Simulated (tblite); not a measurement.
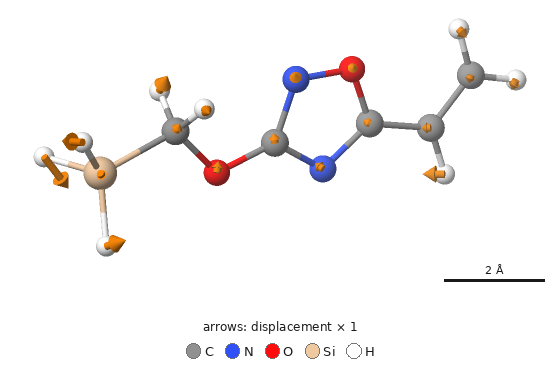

This is a relaxation of C$_{5}$H$_{8}$N$_{2}$O$_{2}$Si. The starting structure is drawn; orange arrows show the displacements, at their true length. The two geometries are superimposed by the best rigid fit.

Style: ball-and-stick. Shown at a tilt.

Theory: GFN2-xTB geometry optimisation, gas phase in tblite 0.8.0. 

Atoms of which element are displaced furthest, and by how much?

Hydrogen: up to 0.95 Å, against 0.24 Å for nitrogen.

What happened in the run?

The largest move after the best rigid fit is that of an H atom, 0.95 Å. By element the largest moves are H 0.95 Å, N 0.24 Å, O 0.24 Å, C 0.20 Å, Si 0.18 Å. Some distances before and after: C–O 1.396 → 1.311 Å, N–O 1.291 → 1.365 Å, C–Si 1.835 → 1.908 Å, C–N 1.366 → 1.313 Å. Bond angles that change, for instance: N–C–N 103.6° → 113.4°, O–C–Si 113.2° → 105.1°, N–C–O 128.7° → 121.4°. Among other motions, torsion angles change about C–Si by about 40°. After 96 geometry steps the energy has fallen by 0.905 eV. Cost: 1.4 s on 1 thread of Arm Neoverse N1, on a shared host.
